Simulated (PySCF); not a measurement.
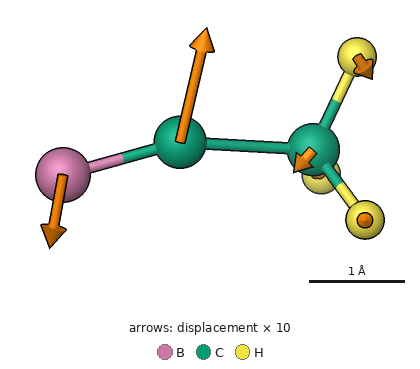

A relaxation of C2H3B. The starting structure is drawn; orange arrows show the displacements, magnified 10 times. The two geometries are superimposed by the best rigid fit.

The picture is a ball-and-stick view, seen at a tilt.

All numbers below come from RKS PBE0-D4/def2-TZVP, density fitting (PySCF). 

Q: What did the optimiser do to the structure, and how much energy did it gain?

A: Over 10 geometry steps the energy falls by 5.62 kcal/mol. The largest move after the best rigid fit is that of a C atom, 0.13 Å. Largest moves by element: C 0.13 Å, B 0.08 Å, H 0.03 Å. Among the contacts that change: B–C 1.303 → 1.401 Å, C–C 1.465 → 1.441 Å, C–H 1.090 → 1.106 Å. Among the angles between lasting bonds that change: B–C–C 160.9° → 146.9°, C–C–H 108.4° → 104.2°, C–C–H 111.1° → 114.6°.

Run time: the PBE0-D4/def2-TZVP relaxation behind this (6 atoms in its input) took 57 s on 2 threads of AMD EPYC 7B13. The host was shared with other jobs.
